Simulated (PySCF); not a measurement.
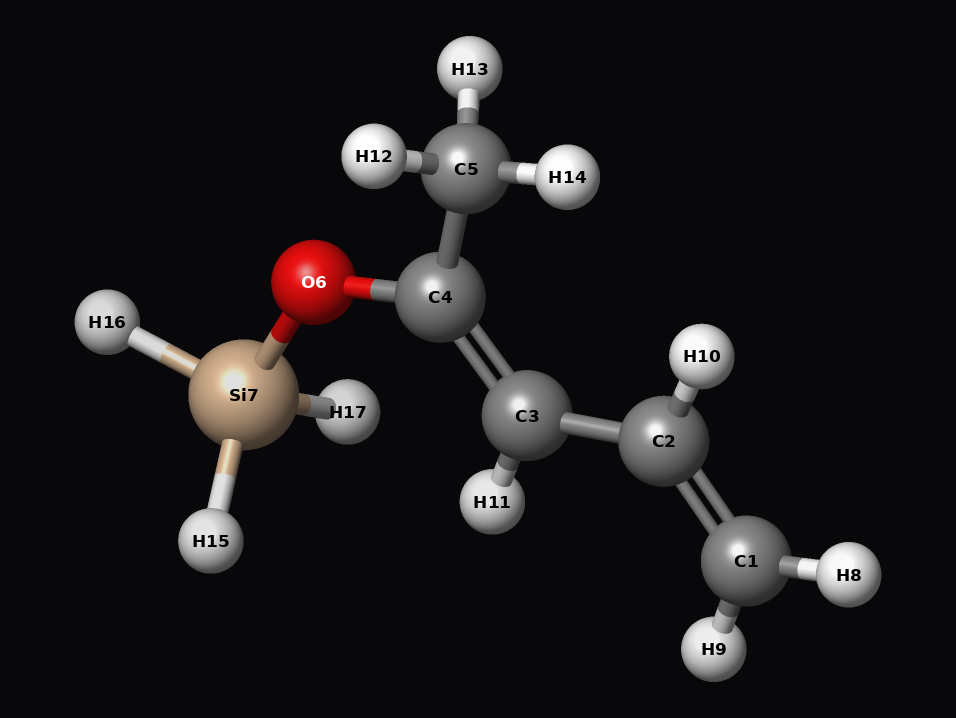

The geometry was computed by an optimisation with PBE0-D3(BJ)/def2-SVP. No frequency run is at hand to confirm it as a minimum. Electric field gradients from the ground-state density, B3LYP/pcJ-1 (PySCF 2.14.0), non-relativistic apart from any core potentials.

Give the largest field-gradient component, the quadrupole coupling constant and the asymmetry for 17O at O6 (Q = −25.6 mb), 2H at H8 (Q = 2.86 mb), 2H at H9 (Q = 2.86 mb).

```json
{"atom": "O6", "V_zz (a.u.)": "1.571", "e²qQ/h (MHz)": "−9.45", "η": "0.12"}
{"atom": "H8", "V_zz (a.u.)": "0.300", "e²qQ/h (MHz)": "0.202", "η": "0.08"}
{"atom": "H9", "V_zz (a.u.)": "0.296", "e²qQ/h (MHz)": "0.199", "η": "0.08"}
```

The B3LYP/pcJ-1 indirect spin-spin coupling run behind this (17 atoms in its input) took 1.7 min of wall time on one thread of Arm Neoverse V2, with a peak memory of 1.3 GiB. The host was shared with other jobs, which can slow a run.
